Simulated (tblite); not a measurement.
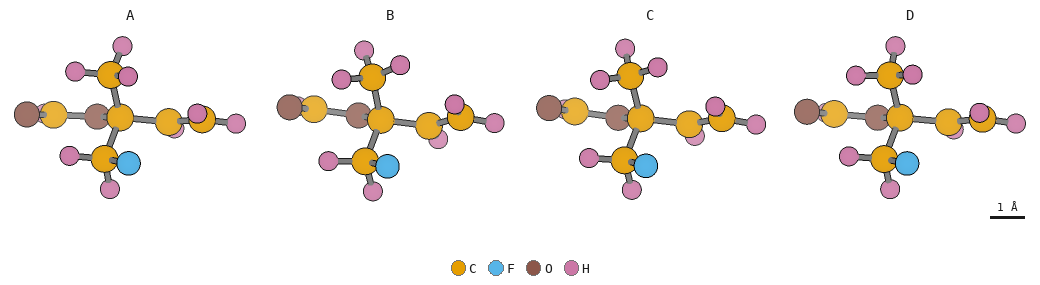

4 geometries from one relaxation of C$_{6}$H$_{9}$FO$_{2}$, in shuffled order. Style: ball-and-stick. Shown at a tilt.

Computed with GFN2-xTB geometry optimisation, gas phase in tblite. 

### Put them in the order of the run, from the start to the converged end.

B, C, D, A. They are steps 0, 17, 37, 75, at +77.3 kJ/mol, +7.36 kJ/mol, +2.36 kJ/mol relative to the last. An H atom moves most after the best rigid fit: 0.65 Å. By element the largest moves are H 0.65 Å, O 0.25 Å, C 0.18 Å, F 0.10 Å. Near-neighbour distances that change, for instance: C–O 1.273 → 1.196 Å, C–O 1.364 → 1.316 Å, C–H 1.134 → 1.087 Å, C–C 1.481 → 1.511 Å. Bond angles that change, for instance: O–C–H 123.0° → 107.7°, O–C–O 118.7° → 128.7°, C–C–H 115.3° → 109.2°. Among other motions, groups turn about C–C by about 35°. The energy falls by 77.3 kJ/mol in 75 geometry steps.

Time and hardware: the GFN2-xTB geometry optimisation behind this (18 atoms in its input) needed 0.52 s of wall time on one thread of Intel Xeon Platinum 8559C, with a peak memory of 0.18 GiB. The host was shared with other jobs, which can slow a run.
